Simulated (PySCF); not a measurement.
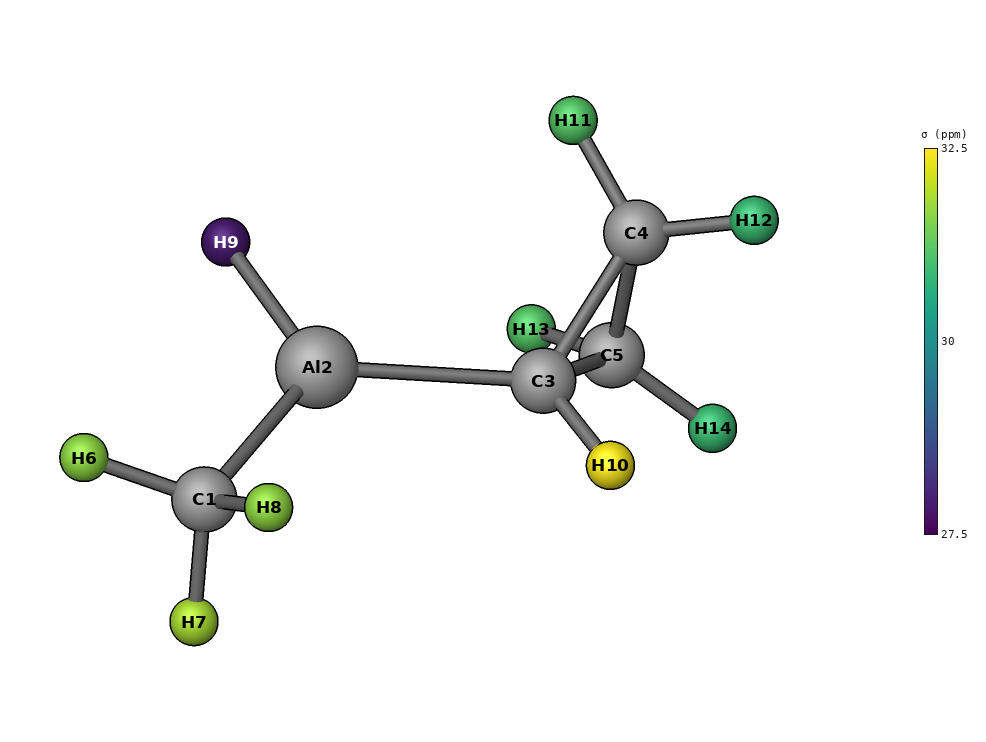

Atoms are coloured by their isotropic NMR shieldings (H only, the others grey). Computed geometry: PBE0-D3(BJ)/def2-SVP optimisation. No frequency run is at hand to confirm it as a minimum. Method: GIAO WP04/pcSseg-1 NMR shielding, non-relativistic, gas phase (PySCF 2.14.0).

List the isotropic NMR shieldings of the H atoms.

| atom | σ (ppm) |
| --- | --- |
| H6 | 31.65 |
| H7 | 31.84 |
| H8 | 31.68 |
| H9 | 27.87 |
| H10 | 32.44 |
| H11 | 31.18 |
| H12 | 30.93 |
| H13 | 31.19 |
| H14 | 30.94 |

Cost: the WP04/pcSseg-1 NMR shielding run behind this (14 atoms in its input) took 8 s on one thread of Arm Neoverse V2, with a peak memory of 0.72 GiB. The host was shared with other jobs.
